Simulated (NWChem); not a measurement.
Single-point calculation of CH$_{4}$S

- system: CH$_{4}$S, multiplicity 3
- method: B3LYP/cc-pVTZ, UKS (NWChem 7.3.0)

The geometry is that of the parent species in another charge or spin state. The geometry comes from this level: PBE0-D4/def2-TZVP.

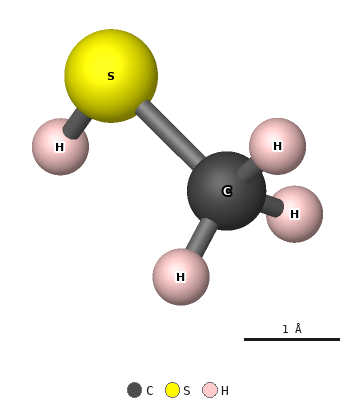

Fig. 1: The structure (ball-and-stick view, seen at a tilt). Bond lengths as drawn: C–H 1.09 Å, C–S 1.81 Å and H–S 1.34 Å.

## Input
```python
from ase.io import read
from ase.calculators.nwchem import NWChem

system = read('sp.xyz')

calc = NWChem(
    label='sp',
    theory='dft',
    memory='2200 mb',
    basis='cc-pVTZ',
    basispar='spherical bse',
    dft={'xc': 'b3lyp', 'mult': '3', 'grid': 'fine', 'convergence': 'energy 1e-08', 'iterations': '100', 'mulliken': None},
    task='energy',
)
system.calc = calc

print("Total energy (eV):", round(system.get_potential_energy(), 6))
```

## File sp.xyz
```
6
CH4S
C     -0.144730    -0.282510    -0.375110
S      0.565000     0.041950     1.253720
H     -1.183620     0.040360    -0.430010
H     -0.109440    -1.363350    -0.511920
H      0.439040     0.186520    -1.166170
H      0.433740     1.377050     1.229490
```

## File sp.nwi
```
title "sp"

permanent_dir sp

scratch_dir sp

start sp

geometry units angstrom nocenter noautosym noautoz
  C  -1.4473000000000000e-01 -2.8250999999999998e-01 -3.7511000000000000e-01
  S  5.6499999999999995e-01 4.1950000000000001e-02 1.2537199999999999e+00
  H  -1.1836199999999999e+00 4.0360000000000000e-02 -4.3001000000000000e-01
  H  -1.0944000000000000e-01 -1.3633500000000001e+00 -5.1192000000000004e-01
  H  4.3903999999999999e-01 1.8651999999999999e-01 -1.1661699999999999e+00
  H  4.3374000000000001e-01 1.3770500000000001e+00 1.2294900000000000e+00
end

memory 2200 mb

basis spherical bse noprint
   * library cc-pVTZ
end

dft
  xc b3lyp
  mult 3
  grid fine
  convergence energy 1e-08
  iterations 100
  mulliken
end

task dft energy
```

Hardware: 1 thread of AMD EPYC (Zen 4), 24 GiB of memory available, shared host.

Command:
```bash
export ASE_NWCHEM_COMMAND="nwchem PREFIX.nwi > PREFIX.nwo"
python run.py
```

## Log
```
Total energy (eV): -11934.020014
```

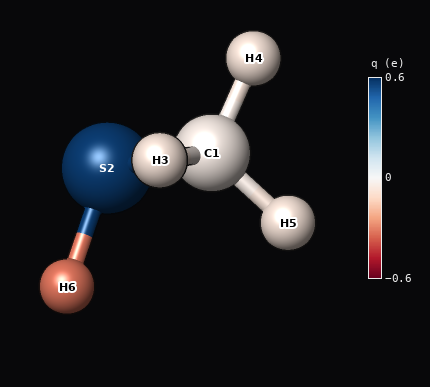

Fig. 2: Löwdin charges, as the colour of each atom (ball-and-stick view, seen at a tilt; atoms are numbered from 1 in the order of the input). By element: C −0.04, S +0.57 and H −0.32 to −0.07 e.

## Key numbers

```csv
quantity,value
outcome,converged
total energy,−438.567150 hartree
basis functions,120
⟨S²⟩,2.005
dipole moment,0.70 D
wall time,56 s
peak memory,0.12 GiB
```
